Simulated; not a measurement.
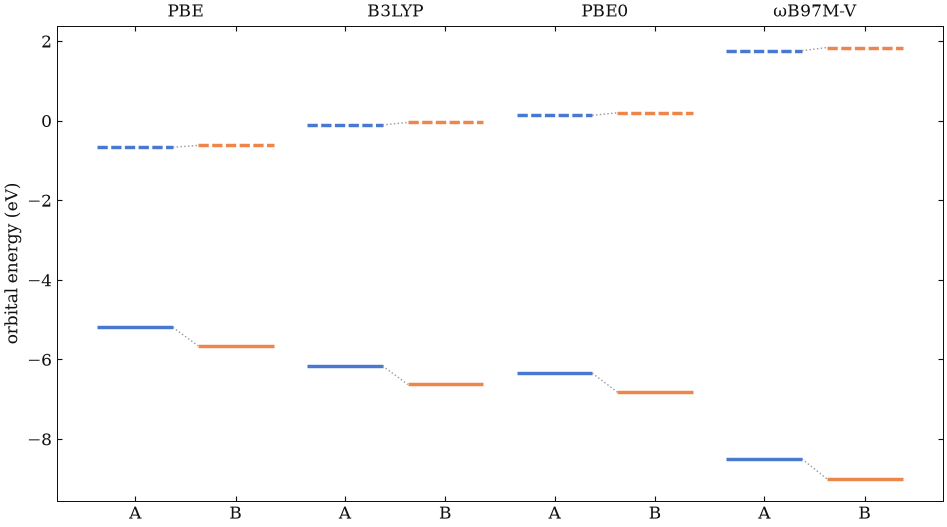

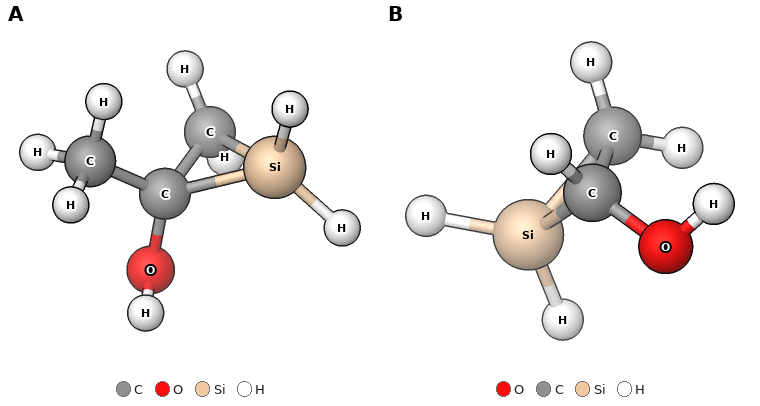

One change: A, C₃H₈OSi (SMILES C[C@@]1(O)C[SiH2]1), becomes B, C₂H₆OSi (SMILES O[C@H]1C[SiH2]1). CH₃ on C is replaced by H. HOMO (solid) and LUMO (dashed) computed in def2-TZVPP at PBE0-D4/def2-TZVP geometries, both minima by their frequencies, gas phase. Empty levels above zero depend strongly on the basis.

**What does the change do to HOMO and LUMO?**

PBE: the HOMO falls by 0.46 eV, the LUMO rises by 0.05 eV, and the separation goes from 4.53 to 5.04 eV. B3LYP: the HOMO falls by 0.47 eV, the LUMO rises by 0.06 eV, and the separation goes from 6.05 to 6.59 eV. PBE0: the HOMO falls by 0.48 eV, the LUMO rises by 0.06 eV, and the separation goes from 6.48 to 7.02 eV. ωB97M-V: the HOMO falls by 0.50 eV, the LUMO rises by 0.08 eV, and the separation goes from 10.26 to 10.85 eV.

**Do the functionals agree on the effect?**

They agree on the direction for both levels; the HOMO shift lies between −0.50 and −0.46 eV and the LUMO shift between 0.05 and 0.08 eV, while the separations themselves differ by up to 5.8 eV between functionals.
